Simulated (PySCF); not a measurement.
Single-point calculation, with input and output: CH2Cl (charge +1)

The run: single-point calculation of CH2Cl, charge +1. Method and program: RKS PBE-D4/def2-SVP (PySCF 2.14.0).

The geometry comes from this level: PBE0-D4/def2-TZVPP.

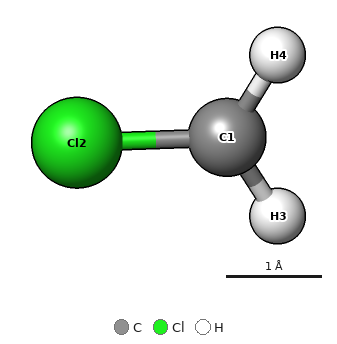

The structure as given in the input (ball-and-stick view, seen at a tilt; atoms are numbered from 1 in the order of the input). Bond lengths as drawn: C–Cl 1.58 Å and C–H 1.09 Å.

Key numbers:

```csv
quantity,value
outcome,converged
total energy,−13570.3952 eV
hardware,"2 threads of Intel Xeon @ 2.50GHz (Skylake/Cascade Lake), 12 GiB of memory available, shared host"
wall time,2.5 s (CPU time 5.5 s)
peak memory,1.4 GiB
```

Input:
```python
import json, numpy as np
from pyscf import gto, scf, dft, mp, cc, lib
mol = gto.M(atom="""
C     -1.103426     0.075201     0.212849
Cl     0.449230    -0.032057    -0.086832
H     -1.672168     0.904506    -0.209321
H     -1.579877    -0.681883     0.836752
""", basis='def2-SVP', charge=1, spin=0, verbose=3, max_memory=4000)
def mean_field(mol):
    mf = dft.RKS(mol, xc='pbe').density_fit()
    mf.grids.level = 3
    mf.disp = "d4"
    mf.conv_tol = 1e-10; mf.chkfile = None; mf.max_cycle = 100
    return mf
last = {}
def solved(mol):
    mf = mean_field(mol); mf.kernel(last.get('dm'))
    if not mf.converged: mf = mf.newton().run(mf.mo_coeff, mf.mo_occ).undo_soscf()
    assert mf.converged
    last['dm'] = mf.make_rdm1()
    return mf
out = {}
def energy(mol, gradient=False):
    mf = out['mf'] = solved(mol)
    e = mf.e_tot
    out.update(e=e, ref=mf.e_tot)
    if not gradient: return e
    return e, mf.nuc_grad_method().kernel()
print('Total energy: %.8f Eh' % energy(mol))
mf = out.pop('mf')
out['dipole'] = mf.dip_moment(unit='Debye').tolist()
out['x'] = mol.atom_coords(unit='angstrom').tolist()
json.dump(out, open('result.json', 'w'))
```

Launched with:
```bash
OMP_NUM_THREADS=2 python input.py
```

What the program printed:
```
converged SCF energy = -498.702824643649
Total energy: -498.70282464 Eh
WARN: System has nonzero charge 1; the dipole moment is origin-dependent.
Location of origin: [0. 0. 0.]
Dipole moment(X, Y, Z, Debye): -3.04252,  0.20527,  0.58664
```
